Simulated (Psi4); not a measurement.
## GaHClO: single-point calculation

The run: single-point calculation of GaHClO, multiplicity 2. Method and program: CAM-B3LYP/def2-SVP, UKS (Psi4 1.11).

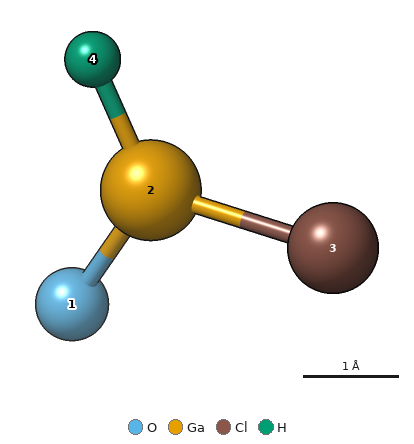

Fig. 1: The structure as given in the input (ball-and-stick view, seen at a tilt; atoms are numbered from 1 in the order of the input). Sticks mark near contacts. Bond lengths as drawn: Cl–Ga 2.14 Å, Ga–H 1.54 Å and Ga–O 1.77 Å.

**Results in brief**

```tsv
quantity	value
outcome	converged
total energy	−2460.522653 hartree
basis functions	69
⟨S²⟩	0.754
dipole moment	1.82 D
hardware	1 thread of AMD EPYC (Zen 3), 176 GiB of memory available, shared host
wall time	17 s
peak memory	0.39 GiB
```

**The input (calc.in)**
```
memory 1.6 GB

molecule {
  0 2
  O
  Ga 1 r2
  Cl 2 r3 1 a3
  H 2 r4 1 a4 3 d4

  r2 = 1.772163
  r3 = 2.144934
  a3 = 115.03345
  r4 = 1.541363
  a4 = 122.45633
  d4 = 179.99779
  symmetry c1
}

set {
  basis     def2-SVP
  reference uks
}

energy('cam-b3lyp')
```

Run as:
```bash
psi4 -i calc.in -o calc.out -n 1
```

**Output**
```
Psi4 1.11 release

   => Loading Basis Set <=

    Name: DEF2-SVP
    Role: ORBITAL
    Keyword: BASIS

         ---------------------------------------------------------
                                   SCF
                              UKS Reference
                        1 Threads,   1525 MiB Core
         ---------------------------------------------------------

  ==> Geometry <==

    Molecular point group: c1
    Full point group: C1

    Geometry (in Angstrom), charge = 0, multiplicity = 2:

       Center              X                  Y                   Z               Mass
    ------------   -----------------  -----------------  -----------------  -----------------
         O           -0.000000418199     0.551287661436    -1.807123255908    15.994914619570
         GA          -0.000000418199     0.551287661436    -0.034960255908    68.925573500000
         CL          -0.000000418199    -1.392153174875     0.872662782647    34.968852682000
         H            0.000049748377     1.851890873741     0.792222420044     1.007825032230

  Running in c1 symmetry.

  Rotational constants: A =      0.57355  B =      0.11450  C =      0.09545 [cm^-1]
  Rotational constants: A =  17194.44690  B =   3432.64041  C =   2861.40027 [MHz]
  Nuclear repulsion =  240.682520795217528

  Charge       = 0
  Multiplicity = 2
  Electrons    = 57
  Nalpha       = 29
  Nbeta        = 28

  ==> Algorithm <==

  SCF Algorithm Type is DF.
  DIIS enabled.
  MOM disabled.
  Fractional occupation disabled.
  Guess Type is SAD.
  Energy threshold   = 1.00e-06
  Density threshold  = 1.00e-06
  Integral threshold = 1.00e-12

  ==> Primary Basis <==

  Basis Set: DEF2-SVP
    Blend: DEF2-SVP
    Number of shells: 29
    Number of basis functions: 69
    Number of Cartesian functions: 74
    Spherical Harmonics?: true
    Max angular momentum: 2

  ==> DFT Potential <==

   => LibXC <=

    Version 7.1.2

   => Composite Functional: CAM-B3LYP <=

    CAM-B3LYP Hyb-GGA Exchange-Correlation Functional

    Deriv               =              1
    GGA                 =           TRUE
    Meta                =          FALSE

    Exchange Hybrid     =           TRUE
    MP2 Hybrid          =          FALSE

   => Exchange Functionals <=

    0.3500         Becke 88 [omega = 0.3300]
    0.4600   Short-range recipe for B88 functional - erf [omega = 0.3300]

   => Exact (HF) Exchange <=

    0.4600            HF,LR [omega = 0.3300]
    0.1900               HF

   => Correlation Functionals <=

    0.1900   Vosko, Wilk & Nusair (VWN5)
    0.8100   Lee, Yang & Parr

   => LibXC Density Thresholds  <==

    XC_HYB_GGA_XC_CAM_B3LYP:  1.00E-14

   => Molecular Quadrature <=

    Radial Scheme          =       TREUTLER
    Pruning Scheme         =           NONE
    Nuclear Scheme         =       TREUTLER

    Blocking Scheme        =         OCTREE
    BS radius alpha        =              1
    Pruning alpha          =              1
    Radial Points          =             75
    Spherical Points       =            302
    Total Points           =          86620
    Total Blocks           =            725
    Max Points             =            254
    Max Functions          =             67
    Weights Tolerance      =       1.00E-15

   => Loading Basis Set <=

    Name: (DEF2-SVP AUX)
    Role: JKFIT
    Keyword: DF_BASIS_SCF

  ==> Integral Setup <==

  DFHelper Memory: AOs need 0.053 GiB; user supplied 0.990 GiB.
  SCF_SUBTYPE=INCORE selected. In-core MEM_DF algorithm will be used.
  Using in-core AOs.

  ==> MemDFJK: Density-Fitted J/K Matrices <==

    J tasked:                   Yes
    K tasked:                   Yes
    wK tasked:                  Yes
    Omega:                3.300E-01
    Memory [MiB]:              1013
    Algorithm:                 Core
    Schwarz Cutoff:           1E-12
    Mask sparsity (%):       3.0666
    Fitting Condition:        1E-10

   => Auxiliary Basis Set <=

  Basis Set: (DEF2-SVP AUX)
    Blend: DEF2-UNIVERSAL-JKFIT
    Number of shells: 129
    Number of basis functions: 489
    Number of Cartesian functions: 639
    Spherical Harmonics?: true
    Max angular momentum: 5

  Cached 100.0% of DFT collocation blocks in 0.128 [GiB].

  Minimum eigenvalue in the overlap matrix is 2.8026576993E-02.
  Reciprocal condition number of the overlap matrix is 8.2308168154E-03.
    Using symmetric orthogonalization.

  ==> Pre-Iterations <==

  SCF Guess: Superposition of Atomic Densities via on-the-fly atomic UHF (no occupation information).

   -------------------------
    Irrep   Nso     Nmo
   -------------------------
     A         69      69
   -------------------------
    Total      69      69
   -------------------------

  ==> Iterations <==

                           Total Energy        Delta E     RMS |[F,P]|

   @DF-UKS iter SAD: -2456.68114956236195   -2.45668e+03   0.00000e+00
   @DF-UKS iter   1: -2458.44365328065760   -1.76250e+00   3.73122e-02 DIIS/ADIIS
   @DF-UKS iter   2: -2435.85020637308935    2.25934e+01   1.40952e-01 ADIIS
   @DF-UKS iter   3: -2458.95057427002075   -2.31004e+01   3.29422e-02 DIIS/ADIIS
   @DF-UKS iter   4: -2459.77520961319487   -8.24635e-01   1.70985e-02 DIIS/ADIIS
   @DF-UKS iter   5: -2460.37695401067549   -6.01744e-01   7.45477e-03 DIIS/ADIIS
   @DF-UKS iter   6: -2460.51005757943994   -1.33104e-01   2.09529e-03 DIIS/ADIIS
   @DF-UKS iter   7: -2460.52111029304615   -1.10527e-02   6.36383e-04 DIIS/ADIIS
   @DF-UKS iter   8: -2460.52253903489463   -1.42874e-03   1.31973e-04 DIIS/ADIIS
   @DF-UKS iter   9: -2460.52261068019334   -7.16453e-05   3.68209e-05 DIIS
   @DF-UKS iter  10: -2460.52262891059900   -1.82304e-05   2.30019e-05 DIIS
   @DF-UKS iter  11: -2460.52263906061398   -1.01500e-05   1.54378e-05 DIIS
   @DF-UKS iter  12: -2460.52264839425516   -9.33364e-06   9.05831e-06 DIIS
   @DF-UKS iter  13: -2460.52265238632799   -3.99207e-06   4.14998e-06 DIIS
   @DF-UKS iter  14: -2460.52265304582124   -6.59493e-07   1.09767e-06 DIIS
   @DF-UKS iter  15: -2460.52265306341360   -1.75924e-08   2.80123e-07 DIIS
  Energy and wave function converged.

  ==> Post-Iterations <==

   Electrons on quadrature grid:
      Nalpha   =   28.9999857757 ; deviation = -1.422e-05
      Nbeta    =   27.9999899315 ; deviation = -1.007e-05
      Ntotal   =   56.9999757072 ; deviation = -2.429e-05

   @Spin Contamination Metric:   3.902877672E-03
   @S^2 Expected:                7.500000000E-01
   @S^2 Observed:                7.539028777E-01
   @S   Expected:                5.000000000E-01
   @S   Observed:                5.000000000E-01

    Orbital Energies [Eh]
    ---------------------

    Alpha Occupied:

       1A   -372.640843     2A   -101.570190     3A    -46.020035
       4A    -40.788411     5A    -40.785192     6A    -40.784134
       7A    -19.270501     8A     -9.524982     9A     -7.292498
      10A     -7.286739    11A     -7.285954    12A     -5.622386
      13A     -3.914117    14A     -3.907200    15A     -3.904376
      16A     -1.060306    17A     -0.971973    18A     -0.962578
      19A     -0.961158    20A     -0.959895    21A     -0.938871
      22A     -0.879881    23A     -0.543683    24A     -0.494377
      25A     -0.443530    26A     -0.424618    27A     -0.417245
      28A     -0.390340    29A     -0.381207

    Alpha Virtual:

      30A     -0.010959    31A      0.019447    32A      0.080185
      33A      0.129080    34A      0.160891    35A      0.279898
      36A      0.285939    37A      0.331531    38A      0.381469
      39A      0.438832    40A      0.464148    41A      0.493823
      42A      0.585904    43A      0.681530    44A      0.776829
      45A      0.856324    46A      0.864609    47A      0.886827
      48A      0.909766    49A      0.960829    50A      0.992890
      51A      1.035759    52A      1.067385    53A      1.075035
      54A      1.193683    55A      1.293441    56A      1.377739
      57A      1.607063    58A      1.696136    59A      1.820498
      60A      2.013929    61A      2.056749    62A      2.079517
      63A      2.166469    64A      2.459629    65A      2.640224
      66A      2.650684    67A      2.734971    68A      2.737477
      69A      3.173368

    Beta Occupied:

       1A   -372.640947     2A   -101.570025     3A    -46.019693
       4A    -40.788372     5A    -40.784827     6A    -40.783797
       7A    -19.245354     8A     -9.524821     9A     -7.291993
      10A     -7.286670    11A     -7.285810    12A     -5.621961
      13A     -3.914075    14A     -3.906554    15A     -3.903707
      16A     -1.009557    17A     -0.971150    18A     -0.962534
      19A     -0.959789    20A     -0.959269    21A     -0.915974
      22A     -0.876687    23A     -0.535902    24A     -0.429641
      25A     -0.424777    26A     -0.405710    27A     -0.380611
      28A     -0.377376

    Beta Virtual:

      29A     -0.115001    30A     -0.009002    31A      0.025261
      32A      0.087735    33A      0.130172    34A      0.174524
      35A      0.283581    36A      0.285261    37A      0.334379
      38A      0.381023    39A      0.439985    40A      0.465897
      41A      0.496867    42A      0.592147    43A      0.683718
      44A      0.780984    45A      0.856859    46A      0.865216
      47A      0.888023    48A      0.918904    49A      0.964866
      50A      1.037395    51A      1.037991    52A      1.083245
      53A      1.090208    54A      1.229845    55A      1.301089
      56A      1.400182    57A      1.609501    58A      1.700307
      59A      1.823020    60A      2.018245    61A      2.056349
      62A      2.079040    63A      2.166821    64A      2.460886
      65A      2.721107    66A      2.737339    67A      2.753669
      68A      2.812008    69A      3.206836

    Final Occupation by Irrep:
              A
    DOCC [    28 ]
    SOCC [     1 ]
    NA   [    29 ]
    NB   [    28 ]

  @DF-UKS Final Energy: -2460.52265306341360

   => Energetics <=

    Nuclear Repulsion Energy =            240.6825207952175276
    One-Electron Energy =               -3902.1980732004467427
    Two-Electron Energy =                1287.8855633176301581
    DFT Exchange-Correlation Energy =     -86.8926639758140311
    Empirical Dispersion Energy =           0.0000000000000000
    VV10 Nonlocal Energy =                  0.0000000000000000
    Total Energy =                      -2460.5226530634131450

  UHF NO Occupations:
  HONO-2 :   27  A 1.9993716
  HONO-1 :   28  A 1.9991969
  HONO-0 :   29  A 1.0000000
  LUNO+0 :   30  A 0.0008031
  LUNO+1 :   31  A 0.0006284
  LUNO+2 :   32  A 0.0002996
  LUNO+3 :   33  A 0.0002134

Computation Completed

Properties will be evaluated at   0.000000,   0.000000,   0.000000 [a0]

Properties computed using the SCF density matrix

 Multipole Moments:

 ------------------------------------------------------------------------------------
     Multipole            Electronic (a.u.)      Nuclear  (a.u.)        Total (a.u.)
 ------------------------------------------------------------------------------------

 L = 1.  Multiply by 2.5417464519 to convert [e a0] to [Debye]
 Dipole X            :         -0.0000685            0.0000498           -0.0000188
 Dipole Y            :          1.1761458           -0.5943081            0.5818377
 Dipole Z            :          0.2525138            0.1639068            0.4164206
 Magnitude           :                                                    0.7155006

 ------------------------------------------------------------------------------------

	total time  =         14 seconds =       0.23 minutes

    Psi4 run time: 0:00:15.00
```
